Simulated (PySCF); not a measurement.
**NMR shielding calculation of C6H10F2**

System: C6H10F2, SMILES C=C(F)C(C)(C)CF.
Method: GIAO CAM-B3LYP/cc-pVDZ NMR shielding, non-relativistic, gas phase (PySCF 2.14.0).

The geometry comes from this level: GFN2-xTB. It belongs to a series of runs on one base structure; here: CAM-B3LYP/cc-pVDZ; conv 1e-07. Figures and captions count atoms from 1; the log counts them from 0 in places.

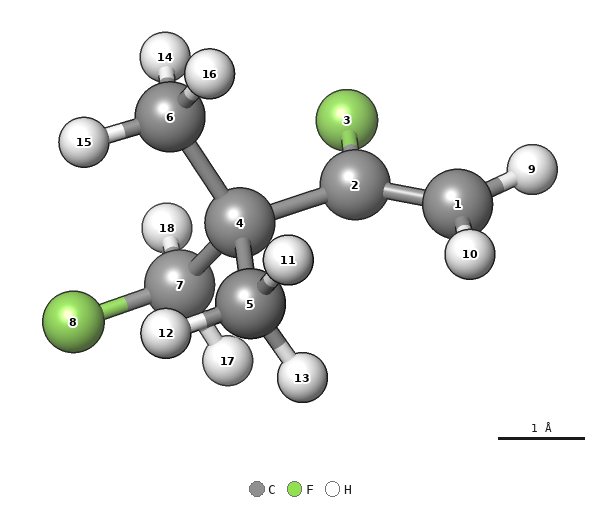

Figure 1. The input geometry (ball-and-stick view, seen at a tilt; atoms are numbered from 1 in the order of the input). Bond lengths as drawn: C–C 1.32 to 1.54 Å, C–F 1.36 to 1.37 Å and C–H 1.07 to 1.10 Å.

### Key numbers

- outcome: converged
- total energy: −434.145325 hartree
- HOMO: −8.75 eV
- LUMO: 1.75 eV
- dipole moment: 1.30 D
- isotropic shielding, C: 23.5 to 175.8 ppm
- isotropic shielding, F: 298.5 to 439.9 ppm
- isotropic shielding, H: 27.1 to 31.0 ppm
- hardware: 1 CPU thread, shared host
- wall time: 30 s
- peak memory: 0.83 GiB

### Remarks

Settings chosen away from the usual ones: CAM-B3LYP/cc-pVDZ; conv 1e-07.

### Input
```
{"job": {"kind": "nmr", "xc": "CAM-B3LYP", "basis": "cc-pVDZ", "pop": true, "scf": {"conv": 1e-07}}, "charge": 0, "multiplicity": 1}
C      2.125542    -0.403727     0.837039
C      1.268330    -0.270692    -0.155614
F      1.728153    -0.418138    -1.426813
C     -0.204088     0.047748    -0.117632
C     -0.738343     0.091047     1.313443
C     -0.437841     1.397492    -0.811506
C     -0.933703    -1.057563    -0.902352
F     -2.286414    -0.830525    -0.912732
H      3.160205    -0.620095     0.639551
H      1.826914    -0.300029     1.860742
H     -0.278453     0.903314     1.869706
H     -1.812880     0.254870     1.288898
H     -0.544989    -0.847129     1.828249
H     -0.023678     1.387911    -1.817388
H     -1.504684     1.596557    -0.875753
H      0.037000     2.196530    -0.247158
H     -0.780531    -2.036375    -0.435374
H     -0.609300    -1.084877    -1.946963
```

The first line tells a small driver script what to run in PySCF; the rest is the geometry in Å.

Run as:
```bash
OMP_NUM_THREADS=1 python <driver script> task.json out
```

### What the program printed
```
final grid: 144176 points
cycle   1  E = -434.0460471793  dE =  1.129e+00  |g| = 7.260e-01  |ddm| = 7.487e+00
cycle   2  E = -434.0145388180  dE =  3.151e-02  |g| = 8.870e-01  |ddm| = 2.125e+00
cycle   3  E = -434.1443238941  dE = -1.298e-01  |g| = 6.331e-02  |ddm| = 1.133e+00
cycle   4  E = -434.1451244692  dE = -8.006e-04  |g| = 2.753e-02  |ddm| = 1.401e-01
cycle   5  E = -434.1453158382  dE = -1.914e-04  |g| = 5.824e-03  |ddm| = 5.742e-02
cycle   6  E = -434.1453239998  dE = -8.162e-06  |g| = 1.809e-03  |ddm| = 1.152e-02
cycle   7  E = -434.1453247518  dE = -7.520e-07  |g| = 3.495e-04  |ddm| = 3.287e-03
cycle   8  E = -434.1453247949  dE = -4.307e-08  |g| = 2.493e-04  |ddm| = 1.030e-03
converged SCF energy = -434.1453247949

GIAO shielding tensors (ppm)
atom      isotropic    diamagn.    paramagn.     s11        s22        s33       span
  0 C      108.274     261.190    -152.916     15.850    127.967    181.004    165.153
  1 C       23.541     251.411    -227.871    -82.338     70.260     82.699    165.037
  2 F      298.452     474.497    -176.045    203.105    303.387    388.863    185.758
  3 C      152.361     247.198     -94.837    141.206    149.345    166.531     25.324
  4 C      175.828     249.436     -73.609    160.104    171.705    195.674     35.570
  5 C      174.196     246.801     -72.606    155.797    169.280    197.510     41.713
  6 C      110.688     245.098    -134.410     79.855    100.852    151.358     71.503
  7 F      439.940     470.765     -30.824    406.476    439.987    473.359     66.883
  8 H       27.216      29.341      -2.125     24.575     25.440     31.634      7.059
  9 H       27.416      35.300      -7.884     24.735     24.941     32.571      7.836
 10 H       30.848      33.082      -2.234     27.934     28.436     36.174      8.241
 11 H       30.247      31.660      -1.413     26.105     29.398     35.239      9.134
 12 H       30.838      33.036      -2.199     27.285     28.171     37.056      9.771
 13 H       30.285      31.247      -0.961     25.964     28.661     36.231     10.267
 14 H       30.223      31.021      -0.798     26.263     28.962     35.442      9.179
 15 H       30.982      31.412      -0.431     27.107     29.067     36.771      9.663
 16 H       27.479      30.992      -3.513     23.186     28.642     30.610      7.424
 17 H       27.052      30.975      -3.923     22.091     28.807     30.259      8.168
```

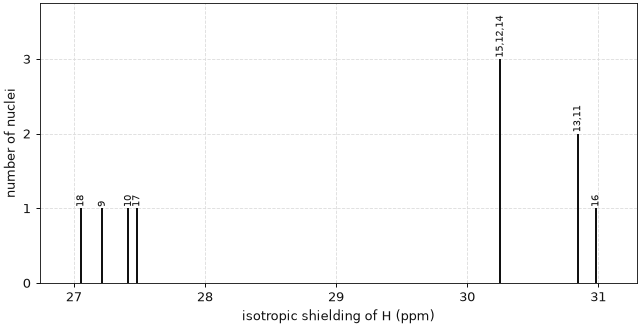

Figure 2. Isotropic shieldings of the hydrogen nuclei in this fixed geometry, labelled by atom number; shielding grows to the right, so chemical shift grows to the left. The least shielded is H18 (27.1 ppm), the most shielded H16 (31.0 ppm).

Hardware: one thread of Arm Neoverse V2. The machine was shared with other jobs.
